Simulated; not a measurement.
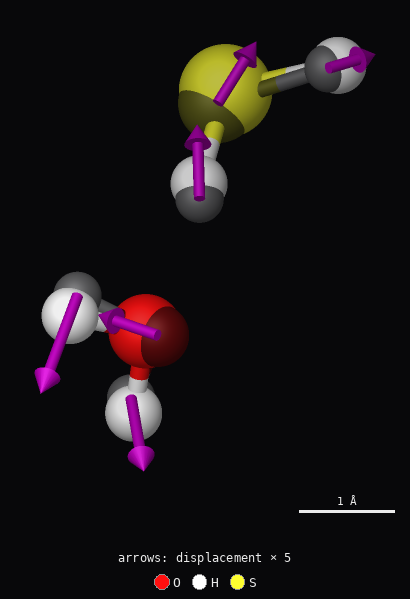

This is a relaxation of H$_{4}$SO. The starting structure is drawn faded, the final one solid; purple arrows show the displacements, 5 times their true length. The two geometries are superimposed by the best rigid fit.

Style: ball-and-stick. Shown from a free direction.

Computed with an electronic-structure code, RKS PBE0-D4/def2-TZVP.

Input
```yaml
crystal:
  periodic: [false, false, false]
  atoms:
    - {symbol: O, position_ang: [-0.260463, 0.247510, -1.414887]}
    - {symbol: H, position_ang: [0.653531, 0.556455, -1.562518]}
    - {symbol: H, position_ang: [-0.224920, -0.682782, -1.708137]}
    - {symbol: S, position_ang: [0.369066, -0.417919, 1.849027]}
    - {symbol: H, position_ang: [0.049623, -0.142803, 0.539748]}
    - {symbol: H, position_ang: [-0.586836, 0.439539, 2.296867]}
basis:
  gaussian: {orbitals: def2-TZVP}
hamiltonian: {xc: pbe0, dispersion: d4}
relax: {f_tol: 0.005, max_steps: 200}
```

Q: Atoms of which element are displaced furthest, and by how much?

A: Hydrogen: up to 0.27 Å, against 0.16 Å for oxygen.

Q: What did the optimiser do to the structure, and how much energy did it gain?

A: Over 9 accepted moves (11 points after the start) the energy falls by 0.055 eV. The largest force component goes from 0.9 to 0.0014 eV/Å. The line search rejected the trial steps at points 1, 10 of the run, counted from 0. H2 moves most after the best rigid fit: 0.27 Å. By element the largest moves are H 0.27 Å, O 0.16 Å, S 0.16 Å. Near-neighbour distances that change, for instance: S4–H5 1.375 → 1.349 Å, S4–H6 1.360 → 1.341 Å, O1–H2 0.976 → 0.960 Å. Among the angles between lasting bonds that change: H2–O1–H3 102.8° → 105.6°. The run took of the order of 14 core-seconds on a shared host.
